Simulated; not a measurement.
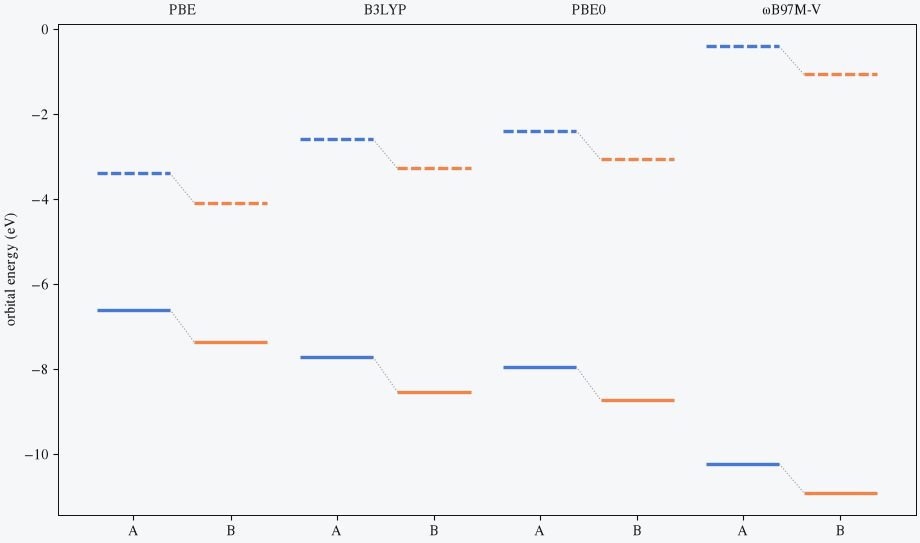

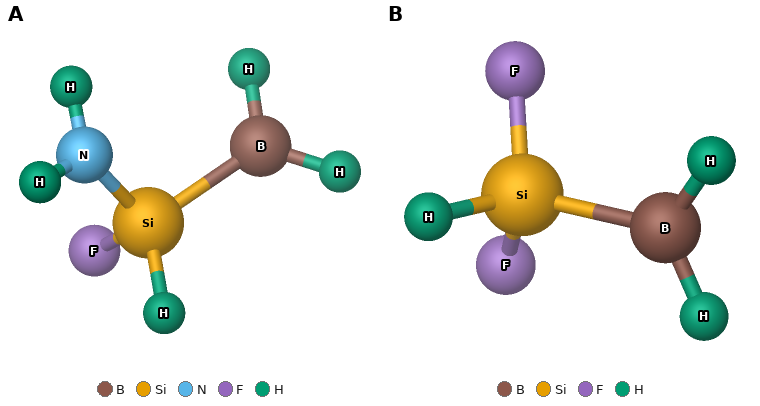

One change: A, BSiNH₅F (SMILES B[Si@@H](N)F), becomes B, BSiH₃F₂ (SMILES B[SiH](F)F). NH₂ on Si is replaced by F. HOMO (solid) and LUMO (dashed) computed in def2-TZVPP at PBE0-D4/def2-TZVP geometries, both minima by their frequencies, gas phase.

### What does the change do to HOMO and LUMO?

PBE: the HOMO falls by 0.77 eV, the LUMO falls by 0.70 eV, and the separation goes from 3.21 to 3.28 eV. B3LYP: the HOMO falls by 0.82 eV, the LUMO falls by 0.69 eV, and the separation goes from 5.12 to 5.26 eV. PBE0: the HOMO falls by 0.78 eV, the LUMO falls by 0.68 eV, and the separation goes from 5.56 to 5.65 eV. ωB97M-V: the HOMO falls by 0.67 eV, the LUMO falls by 0.65 eV, and the separation goes from 9.82 to 9.84 eV.

### Do the functionals agree on the effect?

They agree on the direction for both levels; the HOMO shift lies between −0.82 and −0.67 eV and the LUMO shift between −0.70 and −0.65 eV, while the separations themselves differ by up to 6.6 eV between functionals.
